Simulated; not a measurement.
# C$_{3}$HF$_{5}$ (SMILES FC(F)=CC(F)(F)F): what the fields show

Input file:

```
basis:
  gaussian: {orbitals: def2-SVPD}
crystal:
  periodic: [false, false, false]
  atoms:
    - {symbol: C, position_ang: [1.279558, 0.075762, 0.165979]}
    - {symbol: C, position_ang: [1.340826, -0.755998, 1.200988]}
    - {symbol: C, position_ang: [0.192741, -1.495374, 1.792891]}
    - {symbol: F, position_ang: [0.216266, 0.392510, -0.510905]}
    - {symbol: F, position_ang: [2.325253, 0.694813, -0.307515]}
    - {symbol: F, position_ang: [-0.963233, -1.236805, 1.184938]}
    - {symbol: F, position_ang: [0.049358, -1.187666, 3.086609]}
    - {symbol: F, position_ang: [0.397448, -2.815764, 1.731387]}
    - {symbol: H, position_ang: [2.314463, -0.917930, 1.662839]}
hamiltonian: {xc: pbe0}
output: {forces: true, orbitals: {seedname: orbitals}}
```

Command:

```sh
dft run input.yaml --threads 2 --pin off --max-ram 5220MiB --events-out events.jsonl --progress --plain --runs-dir runs
```

Geometry: PBE0-D4/def2-SVP.

Computed with an electronic-structure code, isolated molecule in a Gaussian basis; Kohn-Sham density functional theory, functional PBE0.

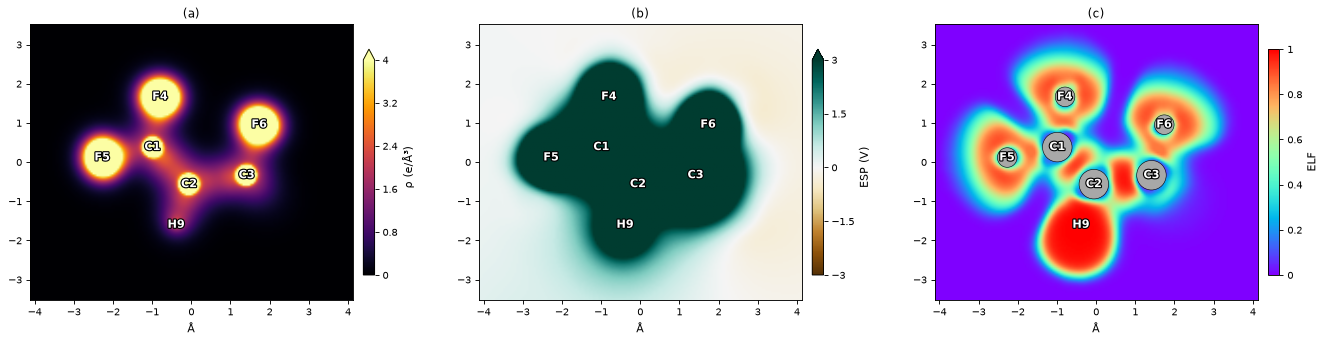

Figure 1. (a) total electron density; (b) molecular electrostatic potential; (c) electron localisation function on the plane of atoms F4, C1 and F5. Grey discs cover the atomic cores in the ELF map.

Q: Read the bonding off the picture.

A:
- The section cuts through C, F and H sites.
- C–F (1.30 Å): the density is about 2.6 e/Å³ at the midpoint; the ELF peaks at about 0.85 between the atoms; a polar covalent bond.
- C–C (1.33 Å): ρ at the midpoint is about 2.3 e/Å³; the ELF peaks at about 0.90 between the atoms (a multiple bond).
- C–H (1.09 Å): ρ at the midpoint is about 2 e/Å³; the ELF climbs to about 1 towards the hydrogen, as it does in any bond to H (a covalent bond by its length).
- C–C (1.49 Å): ρ at the midpoint is about 1.9 e/Å³; the ELF peaks at about 1 between the atoms: a shared electron pair.
- The ELF also peaks beside F5, F6 and F4, away from the bonds: lone-pair regions.
- In this plane, outside the dense part of the molecule, the potential is most negative (−0.4 V) near F6.

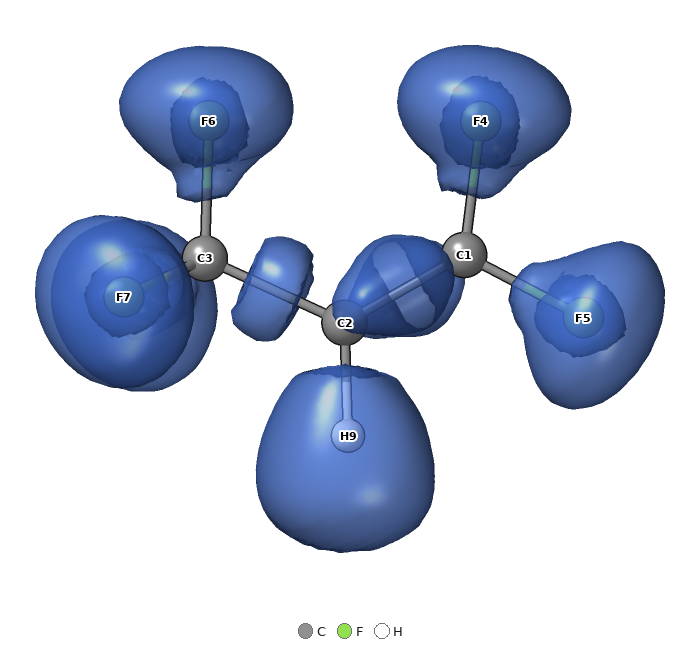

Figure 2. Isosurface of the electron localisation function at 0.75 (blue), seen across its widest extent. Core shells and regions of very low density are left out.

Q: Identify the bonds, lone pairs and shells in this picture.

A: The surface consists of two regions between bonded C–C atoms (shared pairs), one region around a hydrogen nucleus and five regions on F in which the atom's valence shell and bonds are merged.

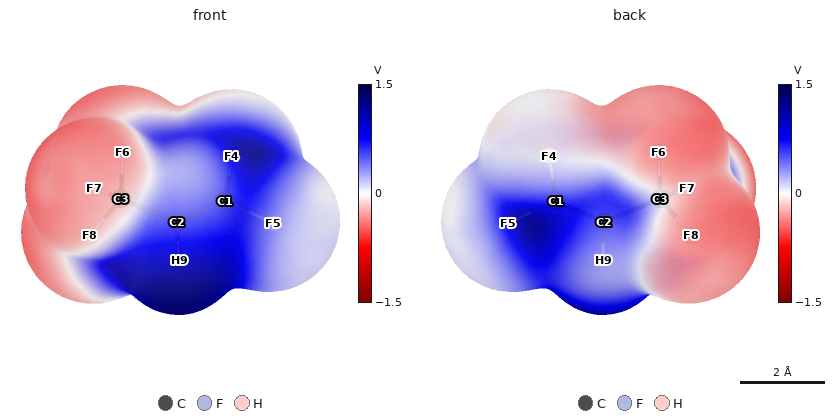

Figure 3. The electrostatic potential painted on the density surface at 0.001 e/bohr³, seen from the front and from behind; red is negative and blue positive.

Q: Where is the surface potential most negative and most positive?

A: The most negative region (about −0.4 V) lies over F6, F7 and F8, the most positive (about +1.4 V) over H9.

Q: How polar is the molecule by this calculation?

A: Its dipole moment is 1.69 D.

Timing: the run behind this (9 atoms in its input) took 7.5 s of wall time on 2 threads of Arm Neoverse V1. The host was shared, and the program was a development build.
